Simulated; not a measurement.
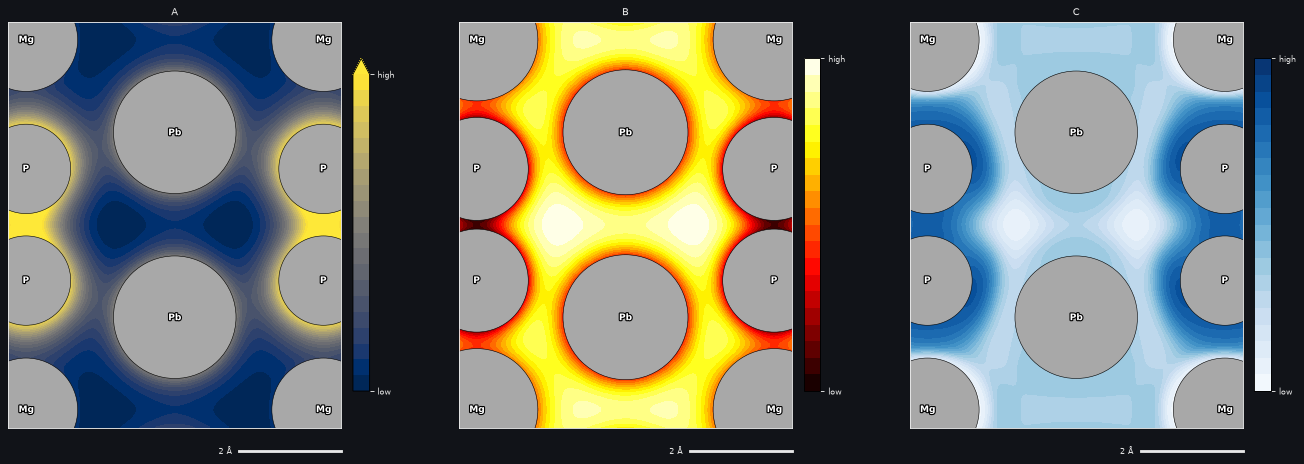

MgP$_{2}$Pb$_{2}$: 3 fields on the (100) plane of the conventional cell, with unlabelled colour scales. Grey discs cover the atomic cores.

Space group I4/mmm; a cell that goes back to a database of computed crystals (as listed there, or changed since), not necessarily the ambient phase; started from the CaSi2Ni2-139 prototype, which need not be the ambient phase.

These are results of DFT, r2SCAN+rVV10, plane waves, PAW, not measurements.

### Which field does each panel show? The fields are: electron localisation function, electrostatic potential energy of an electron and valence pseudo-density.

Panel A: valence pseudo-density. Panel B: electrostatic potential energy of an electron (low next to the atoms, rising into the space between them). Panel C: electron localisation function. From the grid: P–P (2.19 Å): ρ at the midpoint is about 0.75 e/Å³; the ELF peaks at about 0.85 between the atoms. Mg–P (2.53 Å): ρ at the midpoint is about 0.29 e/Å³; the ELF peaks at about 0.80 in the valence shell of P, 0.9 Å from its nucleus, and is about 0.65 at the midpoint.

Timing: the r2SCAN+rVV10 single point behind this (5 atoms in its input) needed 48 s (wall time) on 2 threads of Intel Xeon at 2.5 GHz (Skylake/Cascade Lake), with a peak memory of 0.95 GiB. Command: `dft run input.yaml --threads 2 --pin off --max-ram 2211MiB --backend cpu --events-out ev --progress --plain --runs-dir out`. The host was shared, and the program was a development build.
